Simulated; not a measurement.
# From HSE06 to G0W0: Ga6As5P (zincblende [001] superlattice), part 2 of 2

Wanted: the gap of Ga6As5P (zincblende [001] superlattice) with a many-body correction, and the time that it takes.

HSE06, then G0W0 on it, plane waves, PAW. Known limits of the many-body steps: finite bands, screening cutoff and k mesh; no spin-orbit coupling in G0W0; d shells not analysed.

So far. Step 2 (The starting point: HSE06): Over mesh and listed points the gap is 1.602 eV, direct, at k = Γ.

In doubt: masses and optical values from hybrid runs of this build are listed as unsure (step 3), which bears on the screening that GW takes from such a start.

### Step 3. One-shot GW

G0W0 replaces the xc potential by a self-energy built once from the orbitals of the start. Levels are corrected in the window of bands that the input names, at points of the mesh.

This step: G0W0 on HSE06, plane waves, PAW; PAW set soft_1.

Input file input.yaml:

```yaml
crystal:
  lattice:
    - [3.9792939425, 0.0, 0.0]
    - [0.0, 3.9792939425, 0.0]
    - [0.0, 0.0, 16.8298138015]
  atoms:
    - { symbol: Ga, position: [0.0, 0.0, 0.0391723872] }
    - { symbol: As, position: [0.5, 0.0, 0.1234835605] }
    - { symbol: Ga, position: [0.5, 0.5, 0.2077061762] }
    - { symbol: As, position: [0.0, 0.5, 0.2920803439] }
    - { symbol: Ga, position: [0.0, 0.0, 0.3764446862] }
    - { symbol: As, position: [0.5, 0.0, 0.460813568] }
    - { symbol: Ga, position: [0.5, 0.5, 0.5451824498] }
    - { symbol: As, position: [0.0, 0.5, 0.6295467921] }
    - { symbol: Ga, position: [0.0, 0.0, 0.7139209597] }
    - { symbol: As, position: [0.5, 0.0, 0.7981435755] }
    - { symbol: Ga, position: [0.5, 0.5, 0.8824547487] }
    - { symbol: P, position: [0.0, 0.5, 0.960813568] }
kpoints:
  mp_grid: { grid: [4, 4, 2] }
hamiltonian:
  xc: hse06
  pseudopotentials: { kind: paw, paw: { folder: soft_1 } }
scf:
  occupations: { method: fixed }
gw:
  n_empty_bands: 516
  ecut_chi: 90
  qp_bands: [v4, c4]
  qp_kpoints: band_edges
  screening: { model: contour_deformation }
```

On the command line:

```sh
$ dft run input.yaml --threads 2 --pin off --max-ram 73728MiB --backend cuda --events-out ev --progress --plain --runs-dir out --devices 1 --max-vram 13GiB
```

Numbers of over 12 decimals in the logs are rounded to 6 here.

Log:

```text
GPUs: using 1 of 1 available (devices: 1).
[...]
GPU FFT provider: cuFFT
GPU libraries: cuBLAS 13.8.2, cuFFT 12.4.0, cuSOLVER 12.3.4
Crystal: 12 atoms, lattice volume = 266.496 Å³
Basis set: ecut = 420 eV, 5225 PW (Γ)
Bands: 95, of which v1, the nominal top of the filled ones, is band 79 counted from 1 (78 counted from 0)
Symmetry: 8 space group operations
[...]
k-points: 12 of 32
[...]
GPU buffer pool allocated for 87480 grid points (all kernels)
[...]
SCF iter   1: F=—  HF=-47738.620461 eV  |F-HF|=—  |Δ(HF+E_count)|=         —  Δρ=4.41e-2  dr2=4.00e0  ethr=1.00e-1  ⟨swp⟩=5.7  Hψ=3219  notcnv=0
[...]
SCF iter  11: F=-47738.439743 eV  HF=-47738.439744 eV  |F-HF|=1.28e-6  |Δ(HF+E_count)|=   5.15e-6  Δρ=1.35e-5  dr2=1.14e-6  ethr=3.69e-8  ⟨swp⟩=3.4  Hψ=2660  notcnv=0
SCF 1 stopped early in 11 iterations: F = -47738.439743 eV  dr2 = 1.14e-6
[...]
GPU FFT provider: cuFFT
GPU libraries: cuBLAS 13.8.2, cuFFT 12.4.0, cuSOLVER 12.3.4
[...]
GPU buffer pool allocated for 87480 grid points (all kernels)
[...]
Frozen-core exchange: fock
SCF iter   1: F=—  HF=-47748.411566 eV  |F-HF|=—  |Δ(HF+E_count)|=         —  Δρ=1.40e-2  dr2=2.05e-1  ethr=7.20e-9  ⟨swp⟩=10.1  Hψ=8933  notcnv=0
[...]
SCF iter   8: F=-47748.352676 eV  HF=-47748.352677 eV  |F-HF|=3.87e-7  |Δ(HF+E_count)|=   3.18e-5  Δρ=1.74e-5  dr2=6.11e-6  ethr=7.20e-9  ⟨swp⟩=4.0  Hψ=3526  notcnv=0
SCF 2 stopped early in 8 iterations: F = -47748.352676 eV  dr2 = 6.11e-6
hybrid outer 1: dexx = +6.502e-2 eV, tail = 3.72e-4 eV
GPU FFT provider: cuFFT
GPU libraries: cuBLAS 13.8.2, cuFFT 12.4.0, cuSOLVER 12.3.4
GPU buffer pool allocated for 87480 grid points (all kernels)
[...]
Frozen-core exchange: fock
SCF iter   1: F=—  HF=-47748.352599 eV  |F-HF|=—  |Δ(HF+E_count)|=         —  Δρ=6.88e-5  dr2=2.41e-5  ethr=1.18e-6  ⟨swp⟩=3.5  Hψ=2724  notcnv=0
[...]
SCF iter   5: F=-47748.352673 eV  HF=-47748.352673 eV  |F-HF|=2.75e-8  |Δ(HF+E_count)|=   7.87e-9  Δρ=1.40e-6  dr2=7.83e-8  ethr=6.50e-11  ⟨swp⟩=3.9  Hψ=2942  notcnv=0
SCF 3 converged in 5 iterations: F = -47748.352673 eV  dr2 = 7.83e-8
[...]
NSCF: frozen V_eff on 12 k-points
Exchange-term sweep: 0 of 12 (spin, k) points
Exchange-term sweep: 1 of 12 (spin, k) points
Exchange-term sweep: 2 of 12 (spin, k) points
Exchange-term sweep: 3 of 12 (spin, k) points
Exchange-term sweep: 4 of 12 (spin, k) points
Exchange-term sweep: 5 of 12 (spin, k) points
Exchange-term sweep: 6 of 12 (spin, k) points
Exchange-term sweep: 7 of 12 (spin, k) points
Exchange-term sweep: 8 of 12 (spin, k) points
Exchange-term sweep: 9 of 12 (spin, k) points
Exchange-term sweep: 10 of 12 (spin, k) points
Exchange-term sweep: 11 of 12 (spin, k) points
Exchange-term sweep: 12 of 12 (spin, k) points
G₀W₀ screening: q 1/12
[... further progress lines ...]
[...]
Free energy (F): -47748.352610 eV
Frozen-core exchange: fock
[...]
Internal energy: -47748.352610 eV  (E = F + TS)
E sigma→0 (E₀):  -47748.352610 eV
Fermi energy:    7.403171 eV
[...]
--- Band table (eV; the first three rows and the last of 12) ---
  k-point 0: bands = [... 75 lower, 6.3767, 7.3883, 7.3883, 7.4032, 9.0052, 9.4509, 9.4583, 9.6852, ... 3 higher]
  k-point 1: bands = [... 75 lower, 6.9600, 6.9600, 7.1114, 7.1114, 9.3741, 9.4157, 9.8916, 10.0163, ... 3 higher]
  k-point 2: bands = [... 75 lower, 6.4720, 6.5242, 6.5659, 7.0973, 9.7807, 9.8505, 10.0405, 10.4348, ... 3 higher]
  k-point 11: bands = [... 75 lower, 4.2517, 4.2817, 4.3143, 4.3376, 9.8961, 10.0254, 10.0451, 10.1858, ... 3 higher]
  guard bands above this table: 9 of the run's 95 bands. The solve was not asked for them (output.publish_guard_bands: true or output.eigenvalues: true publishes all)
--- G₀W₀: contour deformation, 6 samples at zero and on the imaginary axis and 1 off it, 32 q-points, 516 empty bands' worth ---
  eigenvalues of the whole cell's RPA ε∞ on this k-mesh (on a slab, of 1 + 4πα/V) = 9.9278, 12.0942, 12.0942; static W/v taken at q = 0 is 0.078827
  bands read: the sum over 595 bands ends inside a degenerate multiplet in 2 slots, whose members it reads at an even weight; the widest, k=10: bands 595 to 596 (counted from 1) at 1/2 each
  gw.qp_kpoints: band_edges: 8 of 12 stored k-points solved, in 1 pass; an edge of the gap read off the rows below is read off those points alone
    valence top: of the k-points left out ik 6 came nearest to being solved in a further pass, in band 79 (counted from 1, as in the quasiparticle table): it holds the edge there only if its correction is more favourable than any solved in that band by at least 1.226 eV; those differ by 0.027 eV
    conduction bottom: of the k-points left out ik 6 came nearest to being solved in a further pass, in band 80 (counted from 1, as in the quasiparticle table): it holds the edge there only if its correction is more favourable than any solved in that band by at least 0.734 eV; those differ by 0.356 eV
    ik  band        ε_KS         Σx   Σc(E_QP)       V_xc       Z   E_QP_lin       E_QP  E_QP is
     0    76      6.3767   -16.1824     1.4624   -14.5939  0.7859     6.2504     6.2507  root
     0    77      7.3883   -16.8713     1.2105   -15.5513  0.7930     7.2786     7.2788  root
     0    78      7.3883   -16.8713     1.2105   -15.5513  0.7930     7.2786     7.2788  root
     0    79      7.4032   -16.5201     0.9168   -15.5120  0.7955     7.3119     7.3120  root
     0    80      9.0052   -11.2763    -3.5060   -15.0341  0.8040     9.2576     9.2571  root
     0    81      9.4509    -6.5823    -3.6448   -10.1326  0.8079     9.3565     9.3564  root
     0    82      9.4583    -7.3077    -3.6859   -10.9925  0.8018     9.4571     9.4571  root
     0    83      9.6852    -7.0397    -3.6442   -10.6279  0.8062     9.6291     9.6290  root
     1    76      6.9600   -16.5757     1.3095   -15.1533  0.7893     6.8468     6.8470  root
     1    77      6.9600   -16.5757     1.3095   -15.1533  0.7893     6.8468     6.8470  root
     1    78      7.1114   -16.5582     1.2561   -15.1836  0.7918     6.9928     6.9930  root
     1    79      7.1114   -16.5582     1.2561   -15.1836  0.7918     6.9928     6.9930  root
     1    80      9.3741    -7.1905    -3.6459   -10.8109  0.8040     9.3487     9.3487  root
     1    81      9.4157    -6.7687    -3.6252   -10.3141  0.8068     9.3360     9.3359  root
     1    82      9.8916    -7.7334    -3.7105   -11.4469  0.8007     9.8946     9.8946  root
     1    83     10.0163   -10.6495    -3.5133   -14.3352  0.7989    10.1891    10.1888  root
     2    76      6.4720   -16.3561     1.4645   -14.7705  0.7868     6.3508     6.3510  root
     2    77      6.5242   -16.1616     1.2041   -14.8539  0.7898     6.4206     6.4207  root
     2    78      6.5659   -16.1446     1.1974   -14.8412  0.7903     6.4599     6.4601  root
     2    79      7.0973   -16.7566     1.3070   -15.3380  0.7909     6.9857     6.9858  root
     2    80      9.7807    -9.1161    -3.6492   -12.8690  0.8000     9.8845     9.8844  root
     2    81      9.8505    -9.3778    -3.6207   -13.1243  0.8020     9.9764     9.9762  root
     2    82     10.0405    -7.5766    -3.7426   -11.3112  0.8030    10.0325    10.0325  root
     2    83     10.4348    -7.7964    -3.8287   -11.6290  0.7987    10.4387    10.4387  root
     3    76      6.4717   -16.0390     1.2323   -14.6988  0.7887     6.3637     6.3639  root
     3    77      6.4973   -16.0544     1.2104   -14.7326  0.7899     6.3857     6.3859  root
     3    78      6.8074   -16.6134     1.3835   -15.1181  0.7882     6.6955     6.6957  root
     3    79      6.9653   -16.6266     1.3344   -15.1765  0.7904     6.8495     6.8497  root
     3    80      9.9091    -8.3815    -3.7527   -12.1917  0.7983     9.9666     9.9666  root
     3    81      9.9955    -9.6148    -3.6603   -13.4251  0.8008    10.1456    10.1453  root
     3    82     10.1510    -8.4400    -3.7306   -12.2283  0.8012    10.2086    10.2086  root
     3    83     10.2717    -7.2719    -3.7778   -11.0075  0.8030    10.2296    10.2295  root
     4    76      6.1818   -16.3269     1.5708   -14.6372  0.7841     6.0627     6.0630  root
     4    77      6.2089   -16.3624     1.5649   -14.6792  0.7847     6.0904     6.0907  root
     4    78      6.2157   -16.3758     1.5658   -14.6920  0.7846     6.0975     6.0977  root
     4    79      6.2192   -16.3702     1.5655   -14.6878  0.7845     6.1020     6.1023  root
     4    80      9.8058    -9.2885    -3.6723   -13.0659  0.7976     9.9111     9.9110  root
     4    81      9.8842    -9.5077    -3.6198   -13.2460  0.8005    10.0028    10.0026  root
     4    82      9.8855    -9.6313    -3.6028   -13.3616  0.8010    10.0131    10.0129  root
     4    83      9.9127    -9.5395    -3.6350   -13.3055  0.8003    10.0439    10.0437  root
[...]
10    80      9.3980    -6.6705    -3.5159   -10.0823  0.8112     9.2940     9.2939  root
    10    81      9.5645    -6.5788    -3.5421    -9.9988  0.8110     9.4425     9.4423  root
    10    82      9.7553    -7.7964    -3.5524   -11.3386  0.8062     9.7451     9.7451  root
    10    83      9.7553    -7.7964    -3.5524   -11.3386  0.8062     9.7451     9.7451  root
    11    76      4.2517   -15.5246     1.9896   -13.4263  0.7655     4.1428     4.1431  root
    11    77      4.2817   -15.3269     1.9399   -13.2791  0.7669     4.1736     4.1738  root
    11    78      4.3143   -15.3638     1.9377   -13.3176  0.7672     4.2056     4.2059  root
    11    79      4.3376   -15.3849     1.9193   -13.3532  0.7685     4.2250     4.2253  root
    11    80      9.8961    -6.9111    -3.6152   -10.4417  0.8068     9.8116     9.8115  root
    11    81     10.0254    -6.7916    -3.6222   -10.3070  0.8074     9.9186     9.9185  root
    11    82     10.0451    -6.8339    -3.6173   -10.3447  0.8076     9.9387     9.9385  root
    11    83     10.1858    -6.6957    -3.6609   -10.2366  0.8065    10.0659    10.0657  root
```

Elapsed: 2 min, on 1 × NVIDIA H100 80GB HBM3 (shared by 6 runs) with 2 threads of AMD EPYC 7R13 (Zen 3), shared host; peak memory 3.6 GiB.

Numbers from this step:

```
bands summed                                    : 595
RPA ε∞ on this mesh (eigenvalues)               : 9.928, 12.09, 12.09
plane waves in the screening matrix             : 495
q-points in the mesh                            : 32
G0W0 gap over the corrected points              : 1.945 eV
k of the valence top                            : 0, 0, 0
k of the conduction bottom                      : 0, 0, 0
starting gap on the mesh                        : 1.602 eV
Z at the valence top                            : 0.7955
Z at the conduction bottom                      : 0.8040
least direct G0W0 gap over the corrected points : 1.945 eV
```

Over 8 of 12 irreducible mesh points the G0W0 gap is 1.945 eV, direct, at k = Γ. The HSE06 gap of this run on the mesh is 1.602 eV. The two states that bound the G0W0 gap lie that far apart at the start, so the correction of the gap is 1.945 − 1.602 = +0.343 eV.

Labels follow the order of the start: v1 is the top filled band, c1 the lowest empty one; levels that stay degenerate share a row, the window can cut a multiplet, doubted levels are not marked in this list, bands outside the window were not corrected, and the list may be a part of the corrected levels. Levels before and after the correction, in eV, zero at the valence-band top of each column:

```tsv
	conduction bottom	valence top
HSE06	1.60	0.00
G0W0	1.95	0.00
```

```tsv
	level	occupation	energy (eV)
HSE06	Γ v4	2	-1.026
HSE06	Γ v3-v2	2	-0.015
HSE06	Γ v1	2	0.000
HSE06	Γ c1	0	1.602
HSE06	Γ c2	0	2.048
HSE06	Γ c3	0	2.055
HSE06	Γ c4	0	2.282
G0W0	Γ v4	2	-1.061
G0W0	Γ v3-v2	2	-0.033
G0W0	Γ v1	2	0.000
G0W0	Γ c1	0	1.945
G0W0	Γ c2	0	2.044
G0W0	Γ c3	0	2.145
G0W0	Γ c4	0	2.317
```

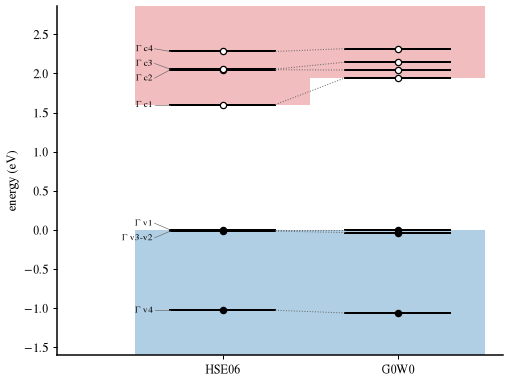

Levels before and after the correction. Shaded: valence and conduction bands. Filled marks are occupied levels, open marks empty ones.

The parts of the quasiparticle energy for the two states that bound the G0W0 gap, in eV on the run's own scale (QP = start + Σx + Σc − Vxc, with Σc at the quasiparticle energy):

```tsv
edge	k	band	start	Σx	Σc	Vxc	Z	QP
valence top	Γ	79	7.403	−16.520	0.917	−15.512	0.795	7.312
conduction bottom	Γ	80	9.005	−11.276	−3.506	−15.034	0.804	9.257
```

For a hybrid start, Vxc holds its share of exact exchange.

### Step 4. Side by side

Each gap is the least one over the points named; times are wall times on shared hosts, not benchmarks. A G0W0 time includes the run's own self-consistent start. Runs with listed points see these and the mesh alone, so an edge that moves elsewhere is missed.

```tsv
level	mesh	files, cutoff	bands summed, screening	points	gap (eV)	valence top	conduction bottom	least direct gap (eV)	time
HSE06	4×4×2	soft_1 PAW, 420 eV	-	mesh and listed points	1.602	Γ	Γ	1.602	60 s
G0W0@HSE06	4×4×2	soft_1 PAW, 420 eV	595, 90 eV	8 of 12 irreducible mesh points	1.945	Γ	Γ	1.945	2 min
```

### Step 5. Results

```
HSE06 gap over mesh and listed points               : 1.602 eV, direct, at k = Γ
G0W0@HSE06 gap over 8 of 12 irreducible mesh points : 1.945 eV, direct, at k = Γ
GW settings                                         : 4×4×2 mesh, 516 empty bands, screening to 90 eV, PAW set soft_1 files
known limits                                        : finite bands, screening cutoff and k mesh; no spin-orbit coupling in G0W0; d shells not analysed
```

In words: Over 8 of 12 irreducible mesh points the G0W0 gap is 1.945 eV, direct, at k = Γ. The HSE06 gap of this run on the mesh is 1.602 eV. The two states that bound the G0W0 gap lie that far apart at the start, so the correction of the gap is 1.945 − 1.602 = +0.343 eV. The valence state moves by 7.312 − 7.403 = −0.091 eV and the conduction state by 9.257 − 9.005 = +0.252 eV, on the run's own scale; how far single levels stand from their limit in bands is not shown. Both edges that HSE06 shows over mesh and listed points lie at k points where levels were corrected. Levels at other points were not corrected, so a lower G0W0 gap elsewhere in the zone is not ruled out. No second run with other bands and screening cutoff is shown, so the distance to the basis limit is not known. On another start, G0W0@PBEsol runs of this series (4×4×2 mesh, soft_1 PAW; not shown as steps) give 1.499 eV with 360 bands and 60 eV and 1.399 eV with 1190 bands and 150 eV. The program doubts an edge level of G0W0@PBEsol with 360 bands (4×4×2, soft_1 PAW). G0W0 on other starts in this series, not shown as steps and not all at these settings: 1.499 eV on PBEsol (4×4×2, soft_1 PAW, 360 bands, 60 eV). The program doubts an edge level of G0W0@PBEsol with 360 bands (4×4×2, soft_1 PAW). Two runs of this series at another level, not shown as steps, test spin-orbit coupling. PBEsol+SOC against PBEsol: 0.525 − 0.625 = −0.100 eV, with the same mesh, set of files (read in its fully relativistic form for the spin-orbit run) and cutoff, and both edges at the same k points. The spin-orbit run sees mesh and listed points alone, so its gap is an upper bound: the coupling can move an edge off these points, the more so as this crystal has no centre of inversion, and the change over the zone, its sign included where it is small, is not known. What spin-orbit coupling does to the G0W0 levels was not computed, so no sum with the G0W0 gap is formed. The G0W0 runs are scalar-relativistic. One-shot GW is known to converge slowly in bands for compounds with shallow d shells. The cell holds Ga; the filling of the d shell and its place against the gap were not analysed here. No pair of G0W0 runs that differ in the mesh alone is shown (4×4×2 is a supercell whose nearest images lie 16 Å apart), so the error from the mesh is not known here. G0W0 is shown with one set of atomic data (soft_1 PAW), so the error from the files is not known here.

[Paths, hosts, dates, memory and timing lines, banners, echoed tables and standing remarks are left out of the program output.]

[Logs are printed without paths, hosts, clocks, repeated set-up lines and the standing remarks that a program may print on its own settings, such as how far it seeks lower states.]

[Runs of the session that timed out or met a known fault of the program may be left out.]

[Cells called generated may have been cut or substituted from an entry of the Crystallography Open Database or the Materials Project.]

[Hosts, paths, dates, database ids (printed as entryN), source tags and the programs' standing remarks are cut or masked in the printed files.]

[Where an RPA ε∞ is given, it is that of the G0W0 mesh and is not shown converged in it. Names of k-points follow the symmetry that the program found, which can be lower than the space group named. Band edges on a path are those of the sampled points; other points can move an edge, and change direct to indirect where valleys lie close.]

[Hybrid gaps are those of their k-mesh and are not shown converged in it.]
